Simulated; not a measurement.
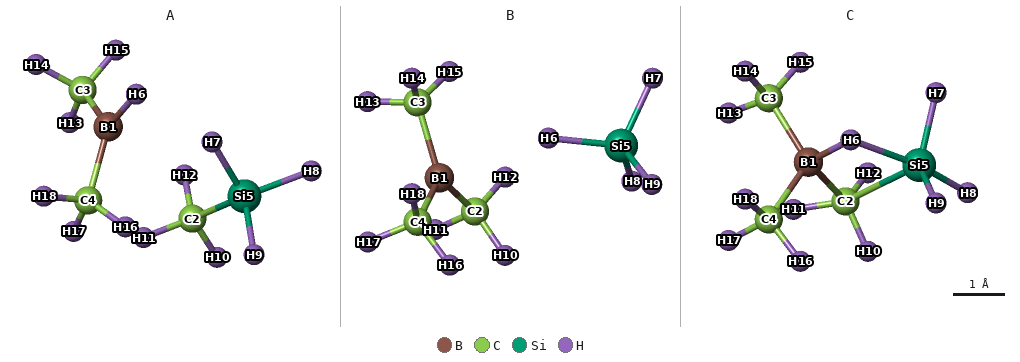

Three geometries of C3H13BSi: a saddle point and the two relaxed ends that it joins, in shuffled order. The picture is a ball-and-stick view, seen at a tilt. Sticks join atoms that are closer than about 1.2 times the sum of their covalent radii (a little more with hydrogen).

Stationary points at PBE0-D4/def2-TZVP, single-point energies with CCSD(T)/CBS, CAM-B3LYP-D4, wB97M-V, SPW92 (LDA), PBE-QIDH, B3LYP-D4 (def2-TZVPP where no basis is named). The energies are electronic, without zero-point or thermal terms, and both ends are the relaxed geometries reached downhill from the saddle, with any fragments still in contact. CCSD(T)/CBS stands for a frozen-core estimate: MP2 correlation extrapolated from def2-TZVPP and def2-QZVPP, CCSD(T) minus MP2 from the smaller set.

Which frame is the transition state, what reaction does it lead through, and what barrier is to be expected?

Frame C is the saddle point. Counted by bonded pieces, B holds C₃H₉B + SiH₄ and A holds CH₆Si + C₂H₇B. From B over the saddle to A, bonds form: B1–H6 (2.73 → 1.25 → 1.20 Å), C2–Si5 (4.01 → 2.11 → 1.87 Å). Bonds break: B1–C2 (1.57 → 1.79 → 3.86 Å), Si5–H6 (1.48 → 1.73 → 3.76 Å). The saddle has one imaginary mode, 159i cm⁻¹. The end B keeps a soft imaginary mode of 86i cm⁻¹, so it isn't quite a minimum. With CCSD(T)/CBS the barrier is 24.5 kcal/mol from B and 23.5 kcal/mol from A, and A lies 1.0 kcal/mol above B.

```
       level  barrier from B (kcal/mol)  barrier from A (kcal/mol)  A less B (kcal/mol)
 CCSD(T)/CBS                       24.5                       23.5                  1.0
CAM-B3LYP-D4                       29.3                       27.8                  1.5
     wB97M-V                       24.5                       23.6                  0.9
 SPW92 (LDA)                       10.8                       10.7                  0.1
    PBE-QIDH                       21.9                       20.8                  1.0
    B3LYP-D4                       28.8                       27.6                  1.2
```

Against CCSD(T)/CBS, wB97M-V comes closest on the barrier from B (+0.1 kcal/mol) and SPW92 (LDA) misses most (−13.7 kcal/mol).

Limits of the set-up: the start holds two separate molecules, 2.7 Å apart at their closest, whose relative position is a soft coordinate.

Run times: 18 of the runs behind this (inputs of 18 atoms) took 4 s to 3.2 min of wall time each (median 8 s), on one NVIDIA H100 GPU, with 4 threads of AMD EPYC 7R13. Among them: CAM-B3LYP-D4/def2-TZVPP (3 runs), 6.5 to 7.5 s each; B3LYP-D4/def2-TZVPP (3 runs), 6.5 to 10 s each; wB97M-V/def2-TZVPP (3 runs), 10 to 12 s each; PBE0-D4/def2-TZVP vibrational analysis (3 runs), 2.8 to 3.2 min each. Launch command: `dft run in.yaml --threads 4 --pin off --events-out ev --progress --plain --max-ram 66560MiB --backend cuda --devices 0, --max-vram 37GiB`. The times give a sense of scale, and aren't a controlled comparison. The hosts and some GPUs were shared with other jobs. The program was a development build.
